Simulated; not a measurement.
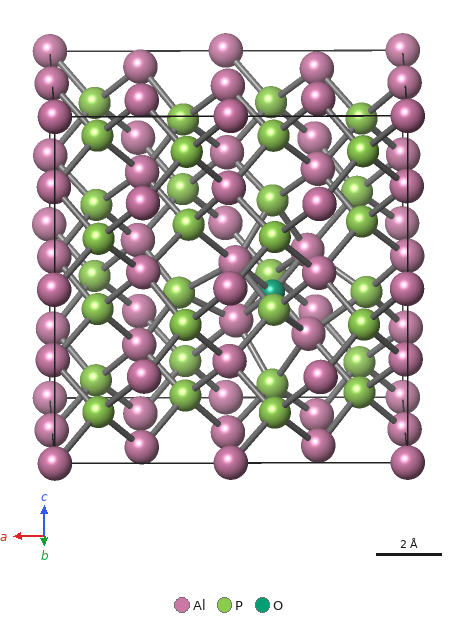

Figure 1. The structure as given in the input (ball-and-stick view of the cell of the calculation, seen at an oblique angle). Near neighbours in the crystal (not all of them lie inside the picture): Al has 4 P at 2.33 to 2.41 Å; Al has 1 O at 1.91 to 2.01 Å and 4 P at 2.35 to 2.72 Å; P has 4 Al at 2.33 to 2.72 Å; O has 4 Al at 1.91 to 2.01 Å.

Al32P32O (charge +1): single-point calculation (part 1 of 2)

- system: Al32P32O (defect cell, 65 atoms in the cell, total charge +1)
- method: DFT, HSE06, PAW, plane waves (unnamed code)

### Output
```
Pseudopotentials: kind: paw
Functional definition: HSE06
  parameter a = 0.25
  parameter omega = 0.11/bohr
  exchange = pbe_x - a*pbe_x_sr(omega) + a*exact_x_sr(omega)
  correlation = pbe_c
Crystal: 65 atoms, lattice volume = 1309.339 Å³
Basis set: ecut = 420 eV, 25677 PW (Γ), exchange–correlation on 150×150×150 points (8 copies of the dense FFT grid, shifted against one another)
Bands: 197, of which v1, the nominal top of the filled ones, is band 131 counted from 1 (130 counted from 0)
Symmetry: 1 space group operations
k-points: 1
Non-local potential: Al, projectors of the file, l = 0: 2, l = 1: 2, l = 2: 1
Non-local potential: P, projectors of the file, l = 0: 2, l = 1: 2, l = 2: 2
Non-local potential: O, projectors of the file, l = 0: 2, l = 1: 2, l = 2: 1
PAW form: soft (Blöchl's): semilocal exchange-correlation on the pseudo side does not see the compensation charge
PAW frozen core: Al, regenerated for the run's functional, and the local potential with it (the file was generated under x = pbe(κ = 0.804, μ = 0.2195149727645171), c = pbe(β = 0.06672455060314922))
PAW frozen core: P, regenerated for the run's functional, and the local potential with it (the file was generated under x = pbe(κ = 0.804, μ = 0.2195149727645171), c = pbe(β = 0.06672455060314922))
PAW frozen core: O, regenerated for the run's functional, and the local potential with it (the file was generated under x = pbe(κ = 0.804, μ = 0.2195149727645171), c = pbe(β = 0.06672455060314922))
PAW one-centre angular grid: Al, 110 points (default); XC on 64 Gauss nodes
PAW one-centre angular grid: P, 110 points (default); XC on 64 Gauss nodes
PAW one-centre angular grid: O, 110 points (default); XC on 96 Gauss nodes
Initial density: superposition of atomic densities (chi_scale 0.1, normalization cell, long waves kept (reshape's long-wave potential 0.61 eV rms))
Starting moments: Σ|m| = 1.001 μB on 11 of 65 sites
Initial wavefunctions: pseudopotential atomic-orbital guess
Functional: x = pbe(κ = 0.804, μ = 0.2195149727645171), c = pbe(β = 0.06672455060314922), warm-up for x = pbe(κ = 0.804, μ = 0.2195149727645171) + 0.25 (exact − pbe) at short range (hse, ω = 0.20786987370883472 Å⁻¹), c = pbe(β = 0.06672455060314922); HSE06 as pw.x's `hse` composes it (authors' and Libxc's form: `xc: wpbeh`)
iter 1 solved again at ethr=4.56e-2 eV; its pass at ethr=1.00e-1 eV (dr2=1.19e2 eV) is discarded
SCF iter   1: F=—  HF=-42009.840039 eV  |F-HF|=—  |Δ(HF+E_count)|=         —  Δρ=3.92e-2 (↑2.68e-2 ↓3.92e-2)  dr2=1.19e2  dr2_m=1.26e0  M=2.781 μB ∫|m|=2.786 μB  β_m=0.30  ethr=4.56e-2  ⟨swp⟩=3.0  Hψ=2299  notcnv=0
preconditioner: auto → none  [insulator: Δε(μ)=0.047 eV  Ē_g=8.780 eV  σ=0.010 eV  W_gap=0.83  n_scr=202 (ndim 8)  ℏωp=16.6 eV  f_vac=0.000  D(μ)=20.14/eV (n_scr^D=92)]
SCF iter   2: F=—  HF=-42006.959515 eV  |F-HF|=—  |Δ(HF+E_count)|=    2.88e0  Δρ=2.77e-2 (↑2.21e-2 ↓2.77e-2)  dr2=7.61e1  dr2_m=1.67e-1  M=0.304 μB ∫|m|=0.369 μB  β_m=0.30  ethr=4.56e-2  ⟨swp⟩=5.5  Hψ=1165  notcnv=0
preconditioner: auto → Kerker (q_TF=auto, 2.085 Å⁻¹)  [metal: Δε(μ)=0.010 eV  Ē_g=8.694 eV  σ=0.010 eV  W_gap=0.24  n_scr=202 (ndim 8)  ℏωp=16.5 eV  f_vac=0.000  D(μ)=58.53/eV (n_scr^D=484)]
spin=Collinear: Kerker preconditioning applied to the charge; magnetization (m = ρ↑ − ρ↓) channel mixes plain (no charge-response kernel on spin).
SCF iter   3: F=—  HF=-41995.964385 eV  |F-HF|=—  |Δ(HF+E_count)|=    1.10e1  Δρ=1.70e-2 (↑1.44e-2 ↓1.70e-2)  dr2=2.14e1  dr2_m=7.87e-2  M=0.557 μB ∫|m|=0.601 μB  β_m=0.30  ethr=2.91e-2  ⟨swp⟩=5.5  Hψ=869  notcnv=0  defer=2
SCF iter   4: F=—  HF=-41999.274575 eV  |F-HF|=—  |Δ(HF+E_count)|=    3.31e0  Δρ=3.48e-2 (↑2.15e-2 ↓3.48e-2)  dr2=7.94e1  dr2_m=6.27e-1  M=2.733 μB ∫|m|=2.738 μB  β_m=1.00  ethr=8.20e-3  ⟨swp⟩=8.0  Hψ=1246  notcnv=0  defer=4
iter 5 solved again at ethr=6.40e-4 eV; its pass at ethr=8.20e-3 eV (dr2=1.67e0 eV) is discarded
SCF iter   5: F=—  HF=-41991.451690 eV  |F-HF|=—  |Δ(HF+E_count)|=    7.82e0  Δρ=9.51e-3 (↑9.51e-3 ↓8.79e-3)  dr2=1.68e0  dr2_m=8.48e-1  M=0.790 μB ∫|m|=0.901 μB  β_m=0.30  ethr=6.40e-4  ⟨swp⟩=7.5  Hψ=1987  notcnv=0
SCF iter   6: F=—  HF=-41991.450532 eV  |F-HF|=—  |Δ(HF+E_count)|=   1.16e-3  Δρ=7.46e-3 (↑7.46e-3 ↓5.38e-3)  dr2=3.58e-1  dr2_m=4.32e-1  M=0.897 μB ∫|m|=0.982 μB  β_m=0.30  ethr=6.40e-4  ⟨swp⟩=7.5  Hψ=1075  notcnv=0  defer=1
SCF iter   7: F=—  HF=-41991.610306 eV  |F-HF|=—  |Δ(HF+E_count)|=   1.60e-1  Δρ=5.78e-3 (↑3.28e-3 ↓5.78e-3)  dr2=2.25e-1  dr2_m=2.30e-1  M=0.908 μB ∫|m|=0.980 μB  β_m=0.30  ethr=1.37e-4  ⟨swp⟩=4.5  Hψ=957  notcnv=0
SCF iter   8: F=—  HF=-41991.665904 eV  |F-HF|=—  |Δ(HF+E_count)|=   5.56e-2  Δρ=3.81e-3 (↑2.66e-3 ↓3.81e-3)  dr2=9.36e-2  dr2_m=1.21e-1  M=0.957 μB ∫|m|=1.013 μB  β_m=0.30  ethr=8.62e-5  ⟨swp⟩=3.5  Hψ=802  notcnv=0
SCF iter   9: F=—  HF=-41991.697222 eV  |F-HF|=—  |Δ(HF+E_count)|=   3.13e-2  Δρ=2.71e-3 (↑1.96e-3 ↓2.71e-3)  dr2=3.63e-2  dr2_m=6.45e-2  M=0.973 μB ∫|m|=1.025 μB  β_m=0.30  ethr=3.59e-5  ⟨swp⟩=9.5  Hψ=967  notcnv=0  defer=1
Mixer restart at iter 9: flushing history
spin-set hold released at iteration 9 (site moments contracting): the magnetisation degrees of freedom join the quasi-Newton model from the next iteration; the mixer history was flushed
SCF iter  10: F=—  HF=-41991.711721 eV  |F-HF|=—  |Δ(HF+E_count)|=   1.45e-2  Δρ=1.85e-3 (↑1.58e-3 ↓1.85e-3)  dr2=1.88e-2  dr2_m=3.45e-2  M=0.982 μB ∫|m|=1.035 μB  β_m=0.65  ethr=1.39e-5  ⟨swp⟩=3.5  Hψ=805  notcnv=0  defer=1
SCF iter  11: F=—  HF=-41991.731489 eV  |F-HF|=—  |Δ(HF+E_count)|=   1.98e-2  Δρ=4.19e-4 (↑1.72e-4 ↓4.19e-4)  dr2=5.54e-3  dr2_m=6.22e-4  M=0.995 μB ∫|m|=1.066 μB  β_m=0.62  ethr=7.21e-6  ⟨swp⟩=8.0  Hψ=1166  notcnv=0  defer=1
SCF iter  12: F=—  HF=-41991.731608 eV  |F-HF|=—  |Δ(HF+E_count)|=   1.19e-4  Δρ=1.18e-4 (↑1.18e-4 ↓1.05e-4)  dr2=1.49e-3  dr2_m=9.57e-5  M=0.997 μB ∫|m|=1.084 μB  β_m=0.81  ethr=2.12e-6  ⟨swp⟩=3.5  Hψ=734  notcnv=0
SCF iter  13: F=—  HF=-41991.731802 eV  |F-HF|=—  |Δ(HF+E_count)|=   1.94e-4  Δρ=5.94e-5 (↑5.94e-5 ↓3.49e-5)  dr2=3.98e-4  dr2_m=1.08e-5  M=0.998 μB ∫|m|=1.107 μB  β_m=0.79  ethr=5.71e-7  ⟨swp⟩=5.0  Hψ=777  notcnv=0
SCF iter  14: F=—  HF=-41991.731789 eV  |F-HF|=—  |Δ(HF+E_count)|=   1.31e-5  Δρ=2.22e-5 (↑2.09e-5 ↓2.22e-5)  dr2=4.02e-5  dr2_m=3.49e-6  M=0.998 μB ∫|m|=1.115 μB  β_m=0.89  ethr=1.52e-7  ⟨swp⟩=6.0  Hψ=808  notcnv=0
SCF iter  15: F=—  HF=-41991.731797 eV  |F-HF|=—  |Δ(HF+E_count)|=   8.21e-6  Δρ=7.96e-6 (↑7.96e-6 ↓6.75e-6)  dr2=9.82e-6  dr2_m=1.59e-7  M=0.998 μB ∫|m|=1.114 μB  β_m=0.89  ethr=1.54e-8  ⟨swp⟩=4.0  Hψ=836  notcnv=0
SCF iter  16: F=—  HF=-41991.731797 eV  |F-HF|=—  |Δ(HF+E_count)|=   9.70e-9  Δρ=3.63e-6 (↑3.63e-6 ↓3.34e-6)  dr2=1.22e-6  dr2_m=7.69e-8  M=0.998 μB ∫|m|=1.114 μB  β_m=0.95  ethr=3.76e-9  ⟨swp⟩=3.0  Hψ=681  notcnv=0
SCF iter  17: F=—  HF=-41991.731798 eV  |F-HF|=—  |Δ(HF+E_count)|=   2.71e-7  Δρ=1.63e-6 (↑1.63e-6 ↓1.06e-6)  dr2=1.63e-7  dr2_m=1.11e-8  M=0.998 μB ∫|m|=1.114 μB  β_m=0.97  ethr=4.69e-10  ⟨swp⟩=4.0  Hψ=894  notcnv=0
SCF iter  18: F=—  HF=-41991.731798 eV  |F-HF|=—  |Δ(HF+E_count)|=   2.57e-8  Δρ=3.77e-7 (↑2.89e-7 ↓3.77e-7)  dr2=1.65e-8  dr2_m=5.25e-10  M=0.998 μB ∫|m|=1.114 μB  β_m=0.99  ethr=6.26e-11  ⟨swp⟩=3.0  Hψ=765  notcnv=0
Initial density: handed on by an earlier stage of this run
Starting moments: Σ|m| = 1.001 μB on 11 of 65 sites; this step starts from the density that it was given
Initial wavefunctions: those handed on with the density
Functional: x = pbe(κ = 0.804, μ = 0.2195149727645171) + 0.25 (exact − pbe) at short range (hse, ω = 0.20786987370883472 Å⁻¹), c = pbe(β = 0.06672455060314922); HSE06 as pw.x's `hse` composes it (authors' and Libxc's form: `xc: wpbeh`)
Exchange kernel: α = 0.2500, screened, ω = 0.2079 Å⁻¹, Wigner–Seitz truncation, v(0) = 945.9289 eV·Å³, q-mesh 1×1×1, nearest image of the exchange supercell L = 10.94 Å, pair-density grid 54×54×54, without the augmentation charges, whose exchange is taken in its separable form (sized by the pseudopotential files, 75×75×75 at the most)
Frozen-core exchange: fock
preconditioner: auto → none  [insulator: Δε(μ)=0.121 eV  Ē_g=9.779 eV  σ=0.010 eV  W_gap=1.00  n_scr=202 (ndim 8)  ℏωp=16.5 eV  f_vac=0.000  D(μ)=0.47/eV (n_scr^D=0)]
Mixer restart at iter 11: flushing history
hybrid outer 1: dexx = +1.984e-1 eV, tail = 1.31e-4 eV
preconditioner: auto → none  [insulator: Δε(μ)=0.214 eV  Ē_g=9.788 eV  σ=0.010 eV  W_gap=1.00  n_scr=202 (ndim 8)  ℏωp=16.5 eV  f_vac=0.000  D(μ)=0.00/eV (n_scr^D=0)]
SCF iter   5: F=—  HF=-42022.890531 eV  |F-HF|=—  |Δ(HF+E_count)|=   3.05e-6  Δρ=1.00e-5 (↑8.38e-6 ↓1.00e-5)  dr2=5.33e-6  dr2_m=8.06e-7  M=1.000 μB ∫|m|=2.181 μB  β_m=0.48  ethr=2.24e-9  ⟨swp⟩=3.5  Hψ=807  notcnv=0
SCF iter   6: F=—  HF=-42022.890534 eV  |F-HF|=—  |Δ(HF+E_count)|=   2.46e-6  Δρ=6.79e-6 (↑6.45e-6 ↓6.79e-6)  dr2=2.52e-6  dr2_m=4.60e-7  M=1.000 μB ∫|m|=2.182 μB  β_m=0.49  ethr=1.61e-9  ⟨swp⟩=4.5  Hψ=805  notcnv=0
SCF iter   7: F=—  HF=-42022.890536 eV  |F-HF|=—  |Δ(HF+E_count)|=   1.92e-6  Δρ=4.75e-6 (↑4.05e-6 ↓4.75e-6)  dr2=8.57e-7  dr2_m=2.12e-7  M=1.000 μB ∫|m|=2.183 μB  β_m=0.53  ethr=6.88e-10  ⟨swp⟩=5.0  Hψ=921  notcnv=0
SCF iter   8: F=—  HF=-42022.890537 eV  |F-HF|=—  |Δ(HF+E_count)|=   1.34e-6  Δρ=3.04e-6 (↑3.04e-6 ↓2.95e-6)  dr2=4.87e-7  dr2_m=9.40e-8  M=1.000 μB ∫|m|=2.185 μB  β_m=0.59  ethr=1.94e-10  ⟨swp⟩=5.0  Hψ=1141  notcnv=0
SCF iter   9: F=—  HF=-42022.890538 eV  |F-HF|=—  |Δ(HF+E_count)|=   8.52e-7  Δρ=1.92e-6 (↑1.92e-6 ↓1.80e-6)  dr2=5.73e-7  dr2_m=2.94e-8  M=1.000 μB ∫|m|=2.186 μB  β_m=0.51  ethr=1.19e-10  ⟨swp⟩=5.0  Hψ=1056  notcnv=0
SCF iter  10: F=—  HF=-42022.890538 eV  |F-HF|=—  |Δ(HF+E_count)|=   1.16e-7  Δρ=1.51e-6 (↑1.19e-6 ↓1.51e-6)  dr2=1.52e-7  dr2_m=1.81e-8  M=1.000 μB ∫|m|=2.187 μB  β_m=0.47  ethr=1.19e-10  ⟨swp⟩=5.0  Hψ=860  notcnv=0
SCF iter  11: F=—  HF=-42022.890538 eV  |F-HF|=—  |Δ(HF+E_count)|=   6.69e-8  Δρ=9.81e-7 (↑9.81e-7 ↓9.76e-7)  dr2=3.72e-8  dr2_m=1.04e-8  M=1.000 μB ∫|m|=2.188 μB  β_m=0.55  ethr=4.80e-11  ⟨swp⟩=5.5  Hψ=915  notcnv=0
SCF iter  12: F=—  HF=-42022.890538 eV  |F-HF|=—  |Δ(HF+E_count)|=   5.50e-8  Δρ=7.65e-7 (↑5.98e-7 ↓7.65e-7)  dr2=4.85e-8  dr2_m=4.64e-9  M=1.000 μB ∫|m|=2.188 μB  β_m=0.51  ethr=9.11e-12  ⟨swp⟩=5.5  Hψ=1080  notcnv=0
SCF iter  13: F=—  HF=-42022.890538 eV  |F-HF|=—  |Δ(HF+E_count)|=   1.58e-8  Δρ=4.90e-7 (↑4.30e-7 ↓4.90e-7)  dr2=1.24e-8  dr2_m=2.18e-9  M=1.000 μB ∫|m|=2.188 μB  β_m=0.53  ethr=9.11e-12  ⟨swp⟩=5.5  Hψ=865  notcnv=0
SCF iter  14: F=—  HF=-42022.890538 eV  |F-HF|=—  |Δ(HF+E_count)|=   1.16e-8  Δρ=2.59e-7 (↑2.59e-7 ↓2.52e-7)  dr2=4.29e-9  dr2_m=6.28e-10  M=1.000 μB ∫|m|=2.188 μB  β_m=0.54  ethr=3.45e-12  ⟨swp⟩=5.5  Hψ=968  notcnv=0
SCF iter  15: F=—  HF=-42022.890538 eV  |F-HF|=—  |Δ(HF+E_count)|=   4.42e-9  Δρ=1.72e-7 (↑1.39e-7 ↓1.72e-7)  dr2=2.63e-9  dr2_m=2.10e-10  M=1.000 μB ∫|m|=2.188 μB  β_m=0.54  ethr=1.76e-12 (applied; sched 1.19e-12)  ⟨swp⟩=5.5  Hψ=953  notcnv=0
SCF iter  16: F=—  HF=-42022.890538 eV  |F-HF|=—  |Δ(HF+E_count)|=  9.68e-10  Δρ=1.11e-7 (↑1.11e-7 ↓8.85e-8)  dr2=1.11e-9  dr2_m=8.53e-11  M=1.000 μB ∫|m|=2.189 μB  β_m=0.52  ethr=1.44e-12 (applied; sched 1.00e-12)  ⟨swp⟩=3.5  Hψ=774  notcnv=0
SCF iter  17: F=—  HF=-42022.890538 eV  |F-HF|=—  |Δ(HF+E_count)|=  3.13e-10  Δρ=8.36e-8 (↑8.36e-8 ↓6.56e-8)  dr2=4.73e-10  dr2_m=5.35e-11  M=1.000 μB ∫|m|=2.189 μB  β_m=0.58  ethr=1.22e-12 (applied; sched 1.00e-12)  ⟨swp⟩=2.5  Hψ=657  notcnv=0
SCF iter  18: F=—  HF=-42022.890538 eV  |F-HF|=—  |Δ(HF+E_count)|=  3.64e-10  Δρ=6.14e-8 (↑6.14e-8 ↓4.84e-8)  dr2=3.98e-10  dr2_m=2.78e-11  M=1.000 μB ∫|m|=2.189 μB  β_m=0.61  ethr=1.21e-12 (applied; sched 1.00e-12)  ⟨swp⟩=2.5  Hψ=656  notcnv=0
SCF iter  19: F=—  HF=-42022.890538 eV  |F-HF|=—  |Δ(HF+E_count)|=  2.69e-10  Δρ=4.98e-8 (↑4.98e-8 ↓3.72e-8)  dr2=2.91e-10  dr2_m=1.62e-11  M=1.000 μB ∫|m|=2.189 μB  β_m=0.63  ethr=1.21e-12 (applied; sched 1.00e-12)  ⟨swp⟩=2.0  Hψ=655  notcnv=0
SCF iter  20: F=—  HF=-42022.890538 eV  |F-HF|=—  |Δ(HF+E_count)|=  2.33e-10  Δρ=5.01e-8 (↑5.01e-8 ↓3.09e-8)  dr2=3.25e-10  dr2_m=1.21e-11  M=1.000 μB ∫|m|=2.189 μB  β_m=0.63  ethr=1.21e-12 (applied; sched 1.00e-12)  ⟨swp⟩=2.0  Hψ=655  notcnv=0
SCF iter  21: F=-42022.890538 eV  HF=-42022.890538 eV  |F-HF|=1.96e-10  |Δ(HF+E_count)|=  3.06e-10  Δρ=4.05e-8 (↑4.05e-8 ↓3.41e-8)  dr2=2.82e-10  dr2_m=1.09e-11  M=1.000 μB ∫|m|=2.189 μB  ethr=1.21e-12 (applied; sched 1.00e-12)  ⟨swp⟩=2.0  Hψ=655  notcnv=0
SCF 3 converged in 21 iterations: F = -42022.890538 eV  dr2 = 2.82e-10
  Residual-converged pass: ⟨swp⟩=3.0  Hψ=818  notcnv=0  max |occ|·‖R‖ = 1.8e-7 eV (tolerance 2.7e-7 eV)  dr2=3.15e-10  dr2_m=1.23e-11  dr2_onsite=1.85e-12  max |Δocc| = 8.5e-14
  greatest PAW one-centre occupation: 0.870 electrons in one spin orbital (limit 2), on the O atom at site 64 (counted from 0), in its partial waves of l = 0
hybrid outer 2: dexx = +9.746e-5 eV, tail = 4.14e-8 eV, Δε = 1.87e-3 eV (about 1.42e-5 eV left of the loop's levels), ΔF = 5.49e-3 eV/Å (tail 1.25e-4)
WARN: the filled states extend beyond the cell (their overlap across the Brillouin zone is 0.035, against 0 in a metal and nearly 1 for localised states). With one k-point a hybrid's gap, moments and forces can then be wrong. Use a denser k-mesh, or a larger cell for a defect
NSCF: frozen V_eff on 1 k-points
this state was not tested for a lower state beside it, because the functional holds exact exchange (a hybrid, or Hartree-Fock), whose exchange loop this test does not read (fock_operator); the stability check (scf.self_checks: high) cannot read this state: a pseudopotential is PAW: the check reads norm-conserving sets alone
hybrid SCF converged: 2 outer / 39 inner (+20 warm-up), last move |dexx| = 9.75e-5 eV, tail = 4.14e-8 eV
Magnetization: 1.0000 μB (131.0000 up, 130.0000 down)
Absolute magnetization: 2.1988 μB (∫|ρ↑−ρ↓|, with the PAW one-centre terms)
Spin contamination: 0.4451 ħ² per cell (⟨S²⟩ above its minimum at these occupations)
Per-site moments (μB) at R_I (Å): [(-0.0019909307040335156, 0.97384491360055), (-0.0018846212293932279, 0.97416379034655), (-0.0018609473535169756, 0.9741086012786088), (-0.00085236079186214, 0.965276333441373), (-0.0010359836673107892, 0.973593068408011), (-0.0010420174862584921, 0.9645834785816536), (-0.0010459195723164555, 0.9646344744365114), (0.0006350938276385653, 0.8276833068294064), (-0.00
Free energy (F): -42022.890538 eV
Harris-Foulkes:  -42022.890538 eV  (|F-HF|=1.96e-10)
Internal energy: -42022.890533 eV  (E = F + TS)
E sigma→0 (E₀):  -42022.890535 eV
Entropy (-TS):   -0.000006 eV (-0.000 meV/atom)
Fermi energy:    4.523708 eV
--- Per-component energies (eV) ---
  E_band       = -119.670263
  E_kinetic    = 3169.306535
  E_local      = -3332.700605  (includes V_loc(G=0)·N_el)
  E_nonlocal   = 1446.389318
  E_hartree    = 1102.206515
  E_xc         = -2705.917273
  E_vxc        = -2417.550902  (∫ρ·V_xc dr)
  E_exx        = -396.020491  (= α·E_x^exact, valence–valence)
  E_paw        = -33573.678375  (= ΣΔE_a)
  E_vpaw       = -397.489347  (= ΣTr[D̂ρ^β])
  E_aug_tail   = 0.002506  (compensation charges beyond the density's cutoff)
  E_ewald      = -7728.595997
  E_core_change = -3.882665  (= ΣΔE_core)
  E_smearing   = -0.000006  (= −TS)
  E_closure    = -0.000000  (closes the sum)
  E_deformation_potential = 12.119026  (in the stress; not in F)
  Σ components = -42022.890538   (vs F -42022.890538, Δ=0.00e0)
```

A run of the HSE06 single point behind this (65 atoms in its input) took 23 s of wall time on one NVIDIA GB200 GPU, with 8 threads of Arm Neoverse V2. Launch command: `dft run in.yaml --threads 8 --pin off --max-ram 118750MiB --runs-dir r --events-out ev --progress --plain --backend cuda --devices 0, --max-vram 170GiB`. The host was shared with other jobs. The unnamed code was a development build.
